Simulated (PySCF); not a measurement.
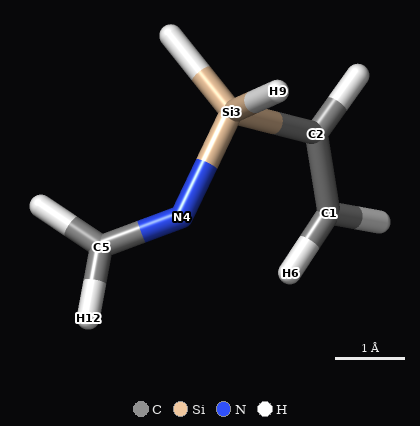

Fig. 1: The input geometry (stick view, seen at a tilt; atoms are numbered from 1 in the order of the input). Bond lengths as drawn: C–C 1.32 Å, C–H 1.08 to 1.09 Å, C–N 1.25 Å, C–Si 1.88 Å, H–Si 1.46 to 1.47 Å and N–Si 1.72 Å.

## Run report: C₃H₇NSi, single-point calculation

C₃H₇NSi, SMILES C=C[SiH2]N=C, computed with BLYP/def2-SVP, RKS (PySCF 2.14.0).

The geometry comes from this level: GFN2-xTB.

**Input file (run.py)**
```python
from pyscf import gto, dft

system = gto.M(
    atom='''
C   -1.353860   0.863130   1.265490
C   -0.258160   0.186500   1.569100
Si   1.034790  -0.408610   0.337910
N    0.507930   0.183850  -1.193290
C    0.191120  -0.348790  -2.273510
H   -1.586060   1.124420   0.245830
H   -2.064000   1.189210   2.011460
H   -0.065850  -0.047170   2.610330
H    2.318340   0.271140   0.522270
H    1.195260  -1.865720   0.482200
H    0.196910  -1.426040  -2.469250
H   -0.116420   0.278070  -3.108530
''',
    max_memory=1860,
    verbose=3,
    basis='def2-svp',
)

mf = dft.RKS(system, xc='blyp')
mf.conv_tol = 1e-10
mf.grids.level = 0
mf.kernel()
if not mf.converged:
    mf = mf.newton().run(mf.mo_coeff, mf.mo_occ)

energy = mf.e_tot
print('E = %.10f Eh' % energy)
```

Command:
```bash
OMP_NUM_THREADS=1 python run.py
```

**What the program printed**
```
converged SCF energy = -462.340295117818
E = -462.3402951178 Eh
```

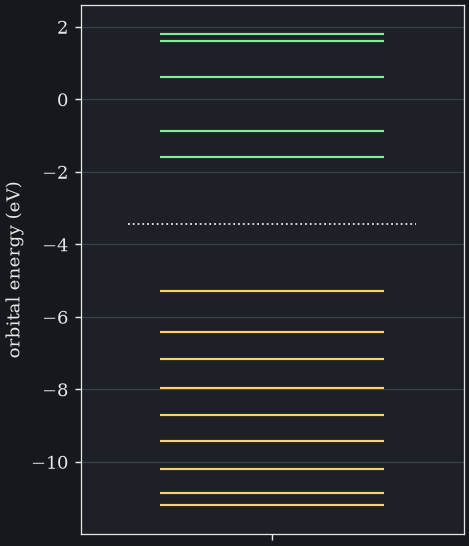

Fig. 2: Orbital energies near the frontier; the dotted line parts filled from empty levels, and levels within 0.02 eV of each other stand side by side. Highest filled −5.29 eV, lowest empty −1.60 eV, 3.69 eV apart.

**Results in brief**

| quantity | value |
| --- | --- |
| outcome | converged |
| total energy | −462.340295 hartree |
| basis functions | 109 |
| HOMO | −5.29 eV |
| LUMO | −1.60 eV |
| dipole moment | 1.02 D |
| hardware | 1 thread of Arm Neoverse V1, 24 GiB of memory available, shared host |
| wall time | 2.9 s |
| peak memory | 0.28 GiB |
